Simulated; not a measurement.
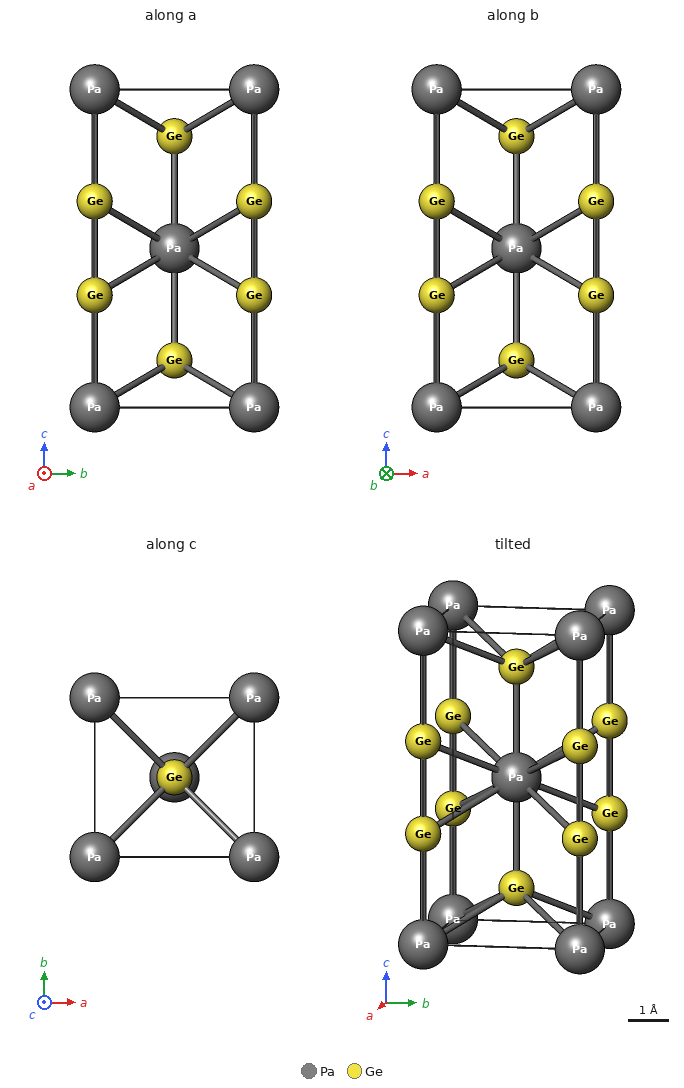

The figure gives a ball-and-stick picture of the atoms, viewed along the a axis, along the b axis, along the c axis and slightly off an axis. The wireframe shows the conventional unit cell.

Lattice parameters: a = 3.989 Å, b = 3.989 Å, c = 7.952 Å, α = 90.00°, β = 90.00°, γ = 90.00°.

Q: Give the structure in the form of a table of Wyckoff sites, with free fractional coordinates to two decimals.

A: Space group I4/mmm (No. 139).
```tsv
atom	site	x	y	z
Pa	2a	0.00	0.00	0.00
Ge	4e	0.00	0.00	0.35
```

The cell started as a structure type filled with these elements by a generator (whether the compound takes this form wasn't checked). It was relaxed at fixed volume with DFT LDA, scalar-relativistic, plane waves, PAW.

The LDA fixed-volume relaxation behind this (3 atoms in its input) took 71 s (wall time) on 4 threads (processor not recorded). The program was a development build.
